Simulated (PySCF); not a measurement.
# Spin–spin coupling calculation, with input and output: ZnBr$_{4}$ (charge −2)

The run: spin–spin coupling calculation of ZnBr$_{4}$, charge −2. Method and program: B3LYP/pcJ-1 Br:pcSseg-1 Zn:pcSseg-1 indirect spin-spin coupling, non-relativistic, gas phase (PySCF 2.14.0).

The geometry comes from this level: PBE0-D3(BJ)/def2-SVP.

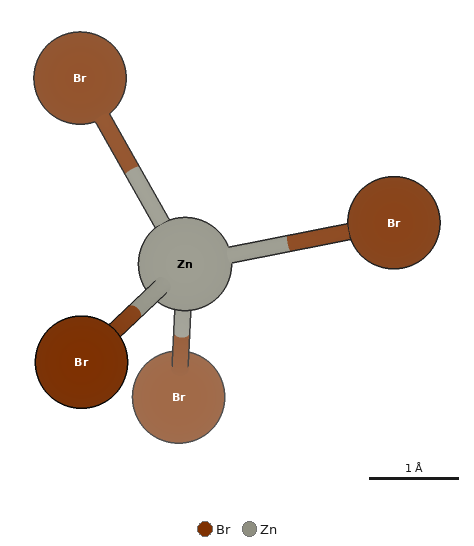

Figure 1. The structure (ball-and-stick view, seen at a tilt). Sticks mark near contacts.

**The input**
```
{"job": {"kind": "j", "xc": "B3LYP", "basis": "pcJ-1"}, "charge": -2, "multiplicity": 1}
Br    -1.949150    -1.001109    -1.157288
Zn    -0.004519     0.015905    -0.006845
Br    -0.367958     2.453982     0.308561
Br     2.044324    -0.332650    -1.352662
Br     0.294543    -1.130417     2.173875
```

The first line tells a small driver script what to run in PySCF; the rest is the geometry in Å.

Machine: 1 CPU thread, shared host.

**What the program printed**
```
coarse grid: 36768 points
cycle   1  E = -12075.0677563383  dE = -5.227e+00  |g| = 1.655e+00  |ddm| = 2.432e+00
cycle   2  E = -12074.9673552370  dE =  1.004e-01  |g| = 1.826e+00  |ddm| = 1.265e+00
cycle   3  E = -12075.1652080183  dE = -1.979e-01  |g| = 7.062e-01  |ddm| = 8.213e-01
cycle   4  E = -12075.1973685331  dE = -3.216e-02  |g| = 4.340e-02  |ddm| = 2.120e-01
cycle   5  E = -12075.1974882340  dE = -1.197e-04  |g| = 4.815e-03  |ddm| = 1.877e-02
cycle   6  E = -12075.1974898386  dE = -1.605e-06  |g| = 2.714e-03  |ddm| = 6.961e-03
final grid: 65336 points
cycle   7  E = -12075.1972582392  dE =  1.137e-06  |g| = 3.907e-03  |ddm| = 7.188e-03
cycle   8  E = -12075.1972545066  dE =  3.733e-06  |g| = 6.653e-03  |ddm| = 8.951e-03
cycle   9  E = -12075.1972613439  dE = -6.837e-06  |g| = 1.354e-03  |ddm| = 4.635e-03
cycle  10  E = -12075.1972615034  dE = -1.594e-07  |g| = 4.480e-05  |ddm| = 6.279e-04
cycle  11  E = -12075.1972615038  dE = -4.075e-10  |g| = 1.523e-05  |ddm| = 6.818e-05
converged SCF energy = -12075.1972615038
```

**Outcome**

```csv
quantity,value
outcome,refused by the program
total energy,−12075.197262 hartree
HOMO,1.16 eV
LUMO,8.15 eV
```

The field converged, but a later step was refused: “no nucleus to couple” Spin–orbit coupling is left out, which matters for the heavy atoms.

The PySCF run behind this (5 atoms in its input) lasted 19 s of wall time on one thread (processor not recorded).
